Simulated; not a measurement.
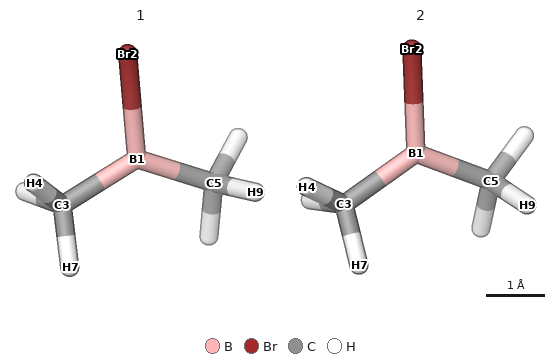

Two geometries of C2H6BBr, drawn at one scale. One is the start of a relaxation, the other its converged end. The picture is a stick view, seen at a tilt.

Computed with RKS PBE0-D4/def2-SVP. (no spin polarisation; force threshold 0.03 eV/Å; at most 50 steps)

Which one is relaxed?

Structure 2 is the relaxed one. The run was meant to prepare an end point of a later path (reaction) calculation, from a guessed geometry; whether the relaxed structure still is that end point isn't judged here. An H atom moves most after the best rigid fit: 0.27 Å. Largest moves by element: H 0.27 Å, Br 0.15 Å, B 0.10 Å, C 0.06 Å. Among the contacts that change: B–Br 2.006 → 1.935 Å, C–H 1.084 → 1.098 Å, B–C 1.552 → 1.562 Å. Bond angles that change, for instance: B–C–H 107.6° → 114.6°, Br–B–C 111.6° → 118.2°, C–B–C 129.9° → 123.8°. The energy falls by 0.095 eV in 9 accepted moves (10 points after the start). The largest force component goes from 0.9 to 0.014 eV/Å. The line search rejected the trial step at point 2 of the run, counted from 0. The forces were under the threshold at step 6 (counted from 0), but the run went on from there.

Cost: the PBE0-D4/def2-SVP relaxation behind this (10 atoms in its input) needed 25 s on 2 threads of Arm Neoverse V2, with a peak memory of 0.23 GiB. Command: `dft run input.yaml --threads 2 --pin off --max-ram 3072MiB --backend cpu --events-out ev --progress --plain --runs-dir out`. The host was shared, and the program was a development build.
